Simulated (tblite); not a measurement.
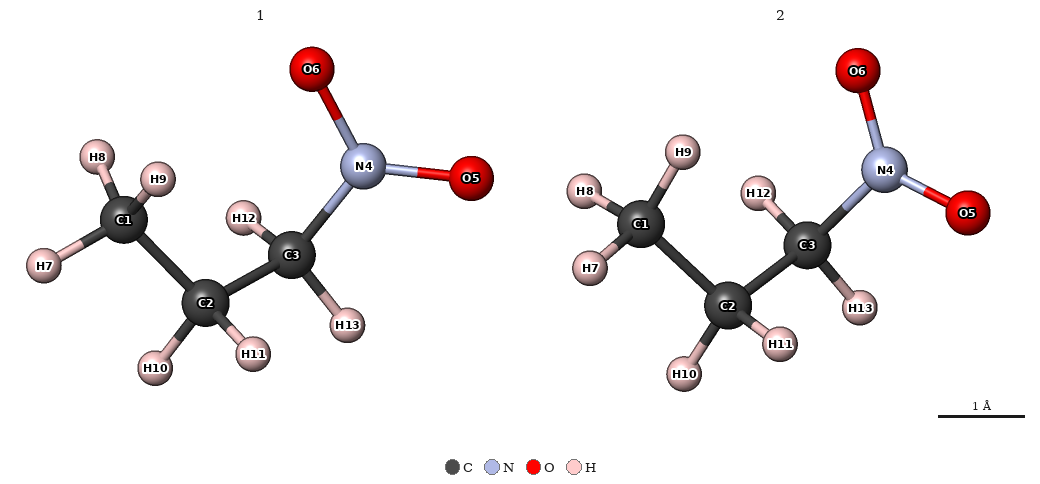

Two geometries of C3H7NO2, drawn at one scale. One is the start of a relaxation, the other its converged end. The picture is a ball-and-stick view, seen at a tilt.

Method: GFN2-xTB geometry optimisation, gas phase (tblite 0.8.0). 

### Which of the two is the end point?

Structure 2 is the relaxed one. The energy falls by 1.145 eV in 55 geometry steps. The atom that moves furthest after the best rigid fit is O5 (0.77 Å). Largest moves by element: O 0.77 Å, H 0.57 Å, C 0.15 Å, N 0.14 Å. Near-neighbour distances that change, for instance: N4–O6 1.380 → 1.207 Å, N4–O5 1.274 → 1.207 Å, C1–H7 1.129 → 1.087 Å, C1–C2 1.486 → 1.523 Å. Among the angles between lasting bonds that change: C2–C3–N4 115.3° → 108.6°, H8–C1–H9 112.8° → 108.2°, O5–N4–O6 121.0° → 125.4°. Among other motions, groups turn about C3–N4 by about 35°, C1–C2 by about 25°.
